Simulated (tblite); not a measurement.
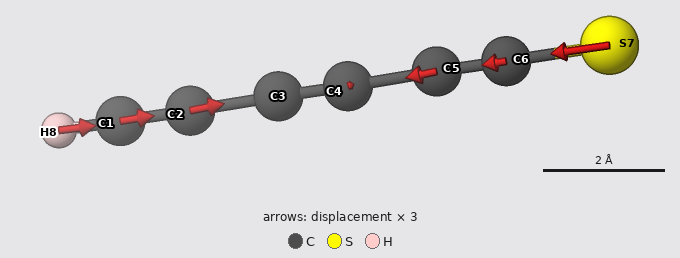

This is a relaxation of C6HS (multiplicity 2). The starting structure is drawn; red arrows show the displacements, magnified 3 times. The two geometries are superimposed by the best rigid fit.

Style: ball-and-stick. Shown at a tilt.

Method: GFN2-xTB geometry optimisation, gas phase (tblite 0.8.0). 

Q: Which element moves most?

A: Sulfur: up to 0.35 Å, against 0.22 Å for hydrogen.

Q: What happened in the run?

A: After 12 geometry steps the energy has fallen by 175.7 kJ/mol. The atom that moves furthest after the best rigid fit is S7 (0.35 Å). By element the largest moves are S 0.35 Å, H 0.22 Å, C 0.20 Å. Near-neighbour distances that change, for instance: C4–C5 1.540 → 1.315 Å, C6–S7 1.792 → 1.591 Å, C2–C3 1.527 → 1.336 Å, C5–C6 1.205 → 1.245 Å.

Timing: the GFN2-xTB geometry optimisation behind this (8 atoms in its input) needed 0.07 s on one thread of Arm Neoverse V1, with a peak memory of 0.18 GiB. The host was shared, so the time is rough.
